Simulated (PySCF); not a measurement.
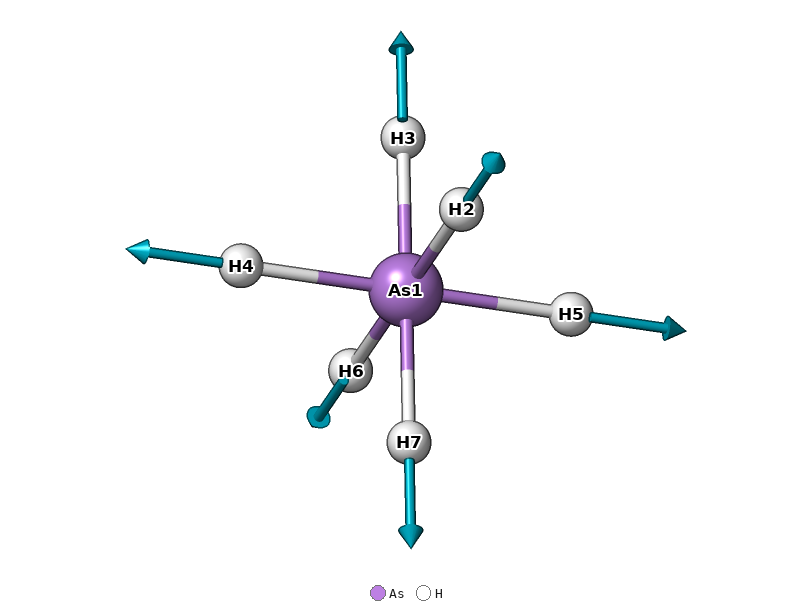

The arrows show one normal mode. The species has charge −1 and is a spin singlet. Harmonic vibrations computed with RKS-based PBE0, As def2-TZVPD, H def2-TZVPD; non-relativistic; density fitting (PySCF 2.14.0) at a stationary point of the same level.

> What kind of motion is it?

Mostly in-phase stretching of 6 As–H bonds.

> Estimate its harmonic wavenumber.

1917 cm⁻¹, symmetry a1g in Oh, infrared intensity 0.0 km/mol; it is mode 15 of 15 counted from the lowest.

The PySCF run behind this (7 atoms in its input) took 12 s of wall time on 4 threads of Arm Neoverse V2. The host was shared with other jobs.
